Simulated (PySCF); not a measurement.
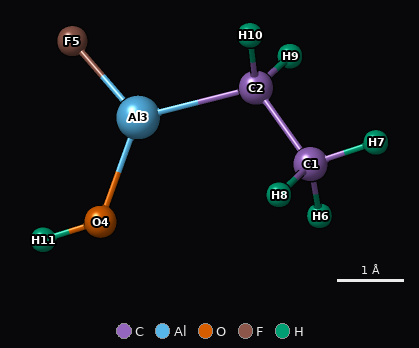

Fig. 1: The structure as given in the input (ball-and-stick view, seen at a tilt; atoms are numbered from 1 in the order of the input). Sticks mark near contacts. Bond lengths as drawn: Al–C 1.94 Å, Al–F 1.65 Å, Al–O 1.69 Å, C–C 1.53 Å, C–H 1.09 to 1.10 Å and H–O 0.96 Å.

# Single-point calculation of C₂H₆AlFO

- system: C₂H₆AlFO, SMILES C[CH2][Al]([OH])[F]
- method: HF/cc-pVDZ, RHF (PySCF 2.14.0)

The run did not end well. The geometry comes from this level: PBE0-D4/def2-TZVP.

Input file (run.py)
```python
# C[CH2][Al]([OH])[F]
from pyscf import gto, scf

molecule = gto.Mole()
molecule.atom = 'start.xyz'
molecule.basis = 'cc-pvdz'
molecule.charge = 0
molecule.verbose = 4
molecule.max_memory = 40
molecule.build()

mf = scf.RHF(molecule)
mf.direct_scf_tol = 1e-06
mf.max_cycle = 60
mf.conv_tol = 1e-08
mf.kernel()

energy = mf.e_tot
print('E(%s) = %.9f' % ('HF', energy))
```

File start.xyz
```
11

C     -0.899700     0.186700    -1.220800
C     -0.558300     0.711500     0.173900
Al     0.863800    -0.228400     1.100600
O      1.656500    -1.532400     0.375200
F      1.327600     0.231500     2.620400
H     -1.218600    -0.857700    -1.192500
H     -1.706400     0.763500    -1.682300
H     -0.038900     0.232800    -1.891600
H     -1.444200     0.690900     0.820600
H     -0.278400     1.771300     0.128400
H      2.362100    -2.026600     0.788800
```

Run on 1 thread of Intel Xeon (Sapphire Rapids), 16 GiB of memory available, shared host.

Launch command:
```bash
OMP_NUM_THREADS=1 python run.py
```

The program's output
```
PySCF version 2.14.0

[INPUT] num. atoms = 11
[INPUT] num. electrons = 48
[INPUT] charge = 0
[INPUT] spin (= nelec alpha-beta = 2S) = 0
[INPUT] symmetry False subgroup None
[INPUT] Mole.unit = angstrom
[INPUT] Symbol           X                Y                Z      unit          X                Y                Z       unit  Magmom
[INPUT]  1 C     -0.899700000000   0.186700000000  -1.220800000000 AA   -1.700186594271   0.352811867456  -2.306977652869 Bohr   0.0
[INPUT]  2 C     -0.558300000000   0.711500000000   0.173900000000 AA   -1.055034095345   1.344540137628   0.328623373062 Bohr   0.0
[INPUT]  3 Al     0.863800000000  -0.228400000000   1.100600000000 AA    1.632345426399  -0.431613446851   2.079832572696 Bohr   0.0
[INPUT]  4 O      1.656500000000  -1.532400000000   0.375200000000 AA    3.130331325342  -2.895816313284   0.709025241937 Bohr   0.0
[INPUT]  5 F      1.327600000000   0.231500000000   2.620400000000 AA    2.508800402973   0.437471597837   4.951838336810 Bohr   0.0
[INPUT]  6 H     -1.218600000000  -0.857700000000  -1.192500000000 AA   -2.302820255395  -1.620818097039  -2.253498403544 Bohr   0.0
[INPUT]  7 H     -1.706400000000   0.763500000000  -1.682300000000 AA   -3.224628658958   1.442805896105  -3.179086259356 Bohr   0.0
[INPUT]  8 H     -0.038900000000   0.232800000000  -1.891600000000 AA   -0.073510346246   0.439928241799  -3.574605937227 Bohr   0.0
[INPUT]  9 H     -1.444200000000   0.690900000000   0.820600000000 AA   -2.729142469097   1.305611779462   1.550709257818 Bohr   0.0
[INPUT] 10 H     -0.278400000000   1.771300000000   0.128400000000 AA   -0.526099753079   3.347271884442   0.242640834394 Bohr   0.0
[INPUT] 11 H      2.362100000000  -2.026600000000   0.788800000000 AA    4.463722078835  -3.829718964044   1.490615967057 Bohr   0.0

nuclear repulsion = 220.138633724408
number of shells = 43
number of NR pGTOs = 187
number of NR cGTOs = 104
basis = cc-pvdz
ecp = {}

******** <class 'pyscf.scf.hf.RHF'> ********
method = RHF
initial guess = minao
damping factor = 0
level_shift factor = 0
DIIS = <class 'pyscf.scf.diis.CDIIS'>
diis_start_cycle = 1
diis_space = 8
diis_damp = 0
SCF conv_tol = 1e-08
SCF conv_tol_grad = None
SCF max_cycles = 60
direct_scf = True
direct_scf_tol = 1e-06
Set gradient conv threshold to 0.0001
Initial guess from minao.
init E= -495.772127435342
  HOMO = -0.313680545779398  LUMO = -0.0042599525177085  gap/eV = 8.41976
cycle= 1 E= -495.470832934239  delta_E= 0.301  |g|= 0.739  |ddm|= 2.65
  HOMO = -0.400343292088882  LUMO = 0.10762039066374  gap/eV = 13.82240
cycle= 2 E= -495.555489395628  delta_E= -0.0847  |g|= 0.464  |ddm|= 0.749
  HOMO = -0.413805465813968  LUMO = 0.105710468591845  gap/eV = 14.13675
cycle= 3 E= -495.592480097372  delta_E= -0.037  |g|= 0.048  |ddm|= 0.258
  HOMO = -0.413496059818875  LUMO = 0.107702838186097  gap/eV = 14.18254
cycle= 4 E= -495.593615777127  delta_E= -0.00114  |g|= 0.00909  |ddm|= 0.0735
  HOMO = -0.415006522112577  LUMO = 0.107301927717034  gap/eV = 14.21274
cycle= 5 E= -495.593666247535  delta_E= -5.05e-05  |g|= 0.0037  |ddm|= 0.0156
  HOMO = -0.414991256328292  LUMO = 0.107205053462152  gap/eV = 14.20969
cycle= 6 E= -495.593685520422  delta_E= -1.93e-05  |g|= 0.00153  |ddm|= 0.00608
  HOMO = -0.415187937412412  LUMO = 0.107124190129494  gap/eV = 14.21284
cycle= 7 E= -495.593706948732  delta_E= -2.14e-05  |g|= 0.000393  |ddm|= 0.00324
  HOMO = -0.4152297692553  LUMO = 0.107126508470331  gap/eV = 14.21404
cycle= 8 E= -495.59378580712  delta_E= -7.89e-05  |g|= 0.000302  |ddm|= 0.00112
  HOMO = -0.41521743898339  LUMO = 0.107126997602776  gap/eV = 14.21372
cycle= 9 E= -495.593913569939  delta_E= -0.000128  |g|= 0.000647  |ddm|= 0.000672
  HOMO = -0.41521502094934  LUMO = 0.107124177552298  gap/eV = 14.21357
cycle= 10 E= -495.593799196224  delta_E= 0.000114  |g|= 0.000509  |ddm|= 0.000544
  HOMO = -0.415212456564072  LUMO = 0.107120730520552  gap/eV = 14.21341
[... cycles 11 to 50 left out ...]
cycle= 51 E= -495.594347390178  delta_E= 1.31e-05  |g|= 0.00044  |ddm|= 0.00042
  HOMO = -0.415252760803475  LUMO = 0.107063279923263  gap/eV = 14.21294
cycle= 52 E= -495.594289164157  delta_E= 5.82e-05  |g|= 0.000565  |ddm|= 0.000208
  HOMO = -0.41525297360394  LUMO = 0.107064019246179  gap/eV = 14.21297
cycle= 53 E= -495.594182542357  delta_E= 0.000107  |g|= 0.000684  |ddm|= 0.00023
  HOMO = -0.415251741957032  LUMO = 0.107061947553417  gap/eV = 14.21288
cycle= 54 E= -495.594191339031  delta_E= -8.8e-06  |g|= 0.000661  |ddm|= 0.00081
  HOMO = -0.41525088651713  LUMO = 0.107065591499257  gap/eV = 14.21296
cycle= 55 E= -495.594166675971  delta_E= 2.47e-05  |g|= 0.000636  |ddm|= 0.000488
  HOMO = -0.415249277928736  LUMO = 0.107068272914075  gap/eV = 14.21298
cycle= 56 E= -495.594109127062  delta_E= 5.75e-05  |g|= 0.000759  |ddm|= 0.000585
  HOMO = -0.415249408089645  LUMO = 0.107067636537518  gap/eV = 14.21297
cycle= 57 E= -495.594155214709  delta_E= -4.61e-05  |g|= 0.000658  |ddm|= 6.44e-05
  HOMO = -0.415255263844483  LUMO = 0.107064397750097  gap/eV = 14.21304
cycle= 58 E= -495.594187179895  delta_E= -3.2e-05  |g|= 0.000731  |ddm|= 0.00105
  HOMO = -0.415258395400675  LUMO = 0.107056082663243  gap/eV = 14.21290
cycle= 59 E= -495.59413941643  delta_E= 4.78e-05  |g|= 0.000952  |ddm|= 0.000525
  HOMO = -0.415258544438158  LUMO = 0.107052217099594  gap/eV = 14.21280
cycle= 60 E= -495.594158521114  delta_E= -1.91e-05  |g|= 0.000853  |ddm|= 0.00135
```

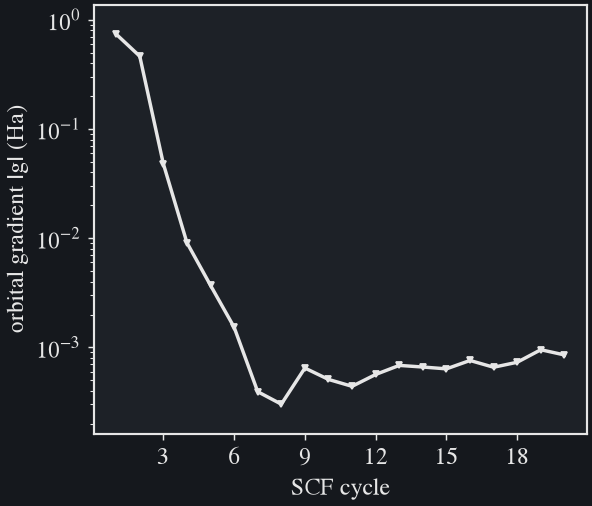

Fig. 2: Convergence of the self-consistent field: orbital gradient |g| against the SCF cycle. All cycles printed in the log are drawn one after another.

```
SCF not converged.
SCF energy = -495.594158521114
E(HF) = -495.594158521
```

Outcome

| quantity | value |
| --- | --- |
| outcome | not converged |
| total energy | −495.594159 hartree |
| basis functions | 104 |
| HOMO | −11.30 eV |
| LUMO | 2.91 eV |
| dipole moment | 0.71 D |
| wall time | 17 s |
| peak memory | 0.1 GiB |

What went wrong

The run did not converge. Its last values are not results. The SCF reached its limit of 60 cycles.
